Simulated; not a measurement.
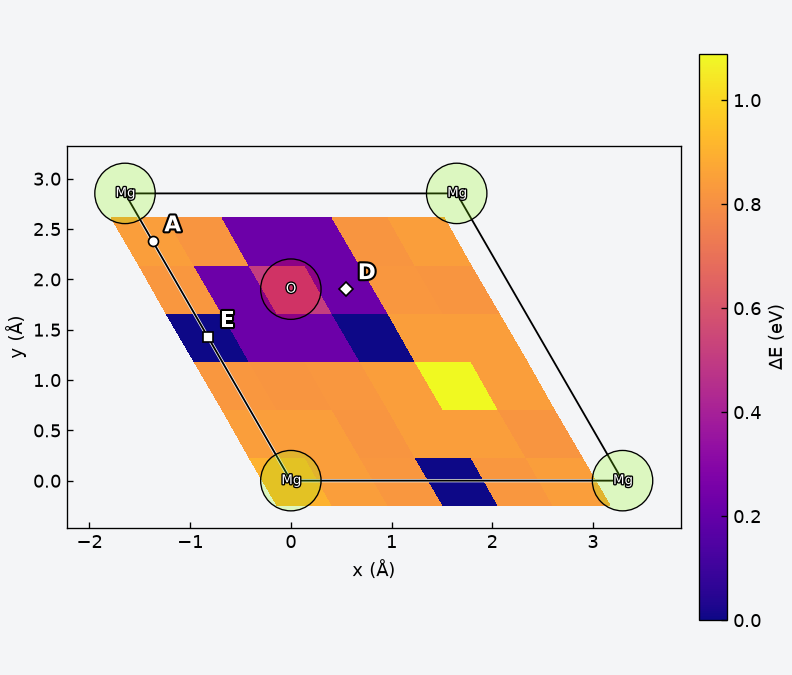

O on a two-dimensional sheet of MgO of the honeycomb type (2 atoms of substrate and one adsorbate in a 1 × 1 cell). O is moved over the surface cell; relaxed at each place: the height of the adsorbate's atoms; substrate rigid; the origin of the map has the adsorbate above Mg1. Places are given modulo a cell vector. The map is drawn in real space over the plane of the surface. Grid: 6 × 6 points; 10 points were computed and 26 follow by symmetry. Energies are in eV, from the lowest grid point. Energies and slopes of some neighbouring points disagree (a jump in structure or state, or too coarse a mesh). The magnetic moment jumps between some neighbouring points. With one adsorbate in each 1 × 1 cell, its nearest image is 3.3 Å away, so neighbouring adsorbates interact. These are results of DFT PBE+D3(BJ), scalar-relativistic, plane waves, PAW, not measurements. Settings: cutoff 420 eV, k-mesh 9×9×1, gaussian smearing 0.05 eV, spin-polarised.

In the figure: one coloured cell a grid point, labelled circles for the atoms of the top layer, the outline of one cell of the plane, lettered points.

Is E the lowest point of the computed grid?

Yes. E, at (0/6, 3/6) of the cell vectors [nearest 1 O at 1.52 Å], has the lowest energy of the grid.

Rank the lettered points by energy, lowest first.

E (0.00 eV), D (0.22 eV), A (0.84 eV).

PAW datasets: the set soft_1.

A run of the calculation behind this (3 atoms in its input) took 8.1 min of wall time on one thread of Intel Xeon Platinum 8488C (Sapphire Rapids). The command was `dft run input.yaml --threads 1 --pin off --max-ram 3072MiB --backend cpu --events-out ev --progress --plain --runs-dir out`. The host was shared, so the time is rough. The program was a development build.
